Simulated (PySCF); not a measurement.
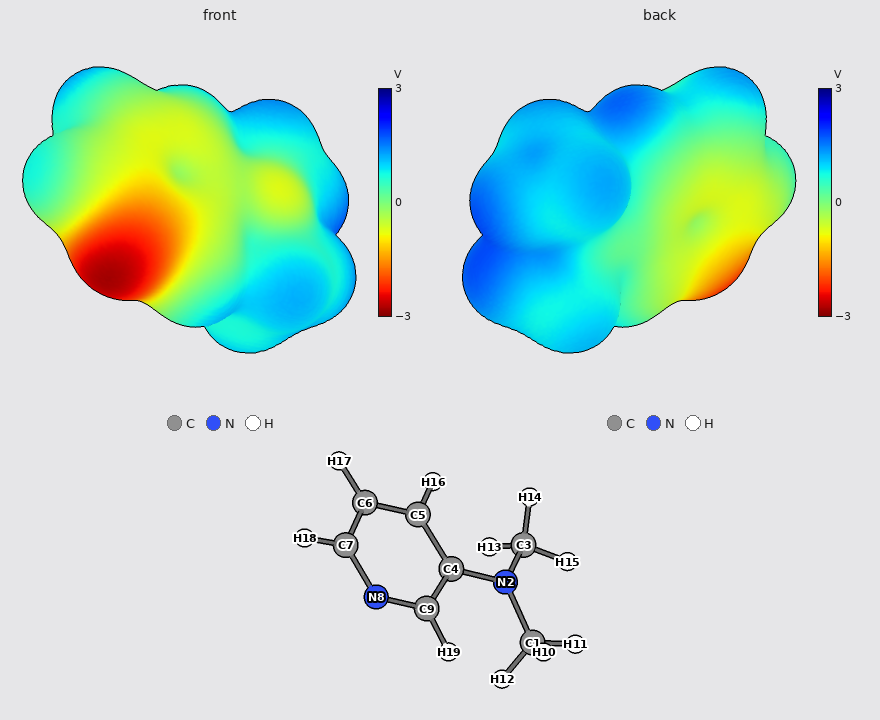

Figure. C7H10N2. The electrostatic potential painted on the density surface at 0.004 e/bohr³, seen from the front and from behind; red is negative and blue positive. The bare structure is drawn below in the same view.

Geometry: GFN2-xTB.

All numbers below come from PBE0/pcSseg-1, SCF density, in a chloroform solvent model, non-relativistic in PySCF 2.14.0.

Input file:

```
{"job": {"xc": "PBE0", "basis": "pcSseg-1", "solvent": "chloroform", "kind": "nmr", "pop": true}, "charge": 0, "multiplicity": 1}
C     -1.832820    -1.185033    -0.749510
N     -1.172732    -0.083014    -0.091873
C     -1.916856     0.646887     0.906430
C      0.198152    -0.015963    -0.096096
C      0.904413     0.912820     0.682816
C      2.282596     0.968589     0.601409
C      2.942919     0.095762    -0.248146
N      2.297127    -0.795094    -0.982155
C      0.984959    -0.852731    -0.909640
H     -1.579887    -1.197199    -1.811199
H     -2.910044    -1.060170    -0.664209
H     -1.559281    -2.153284    -0.313134
H     -1.665222     0.330283     1.926181
H     -1.723302     1.717657     0.814984
H     -2.981177     0.487064     0.749917
H      0.389658     1.586811     1.349009
H      2.833995     1.680379     1.197488
H      4.019673     0.099513    -0.345936
H      0.538230    -1.611782    -1.535102
```

Launched as:

```sh
OMP_NUM_THREADS=1 python ens_run.py task.json out
```

> Describe the electrostatic potential map.

The most negative region (about −2.7 V, or −62 kcal/mol for a unit charge) lies over N8, the most positive (about +1.8 V, or +42 kcal/mol for a unit charge) over H11 and H15. N8 is a likely acceptor of a hydrogen bond.

Run time: the PBE0/pcSseg-1 NMR shielding run behind this (19 atoms in its input) needed 37 s of wall time on one thread of Arm Neoverse V2, with a peak memory of 1.1 GiB. The host was shared with other jobs.
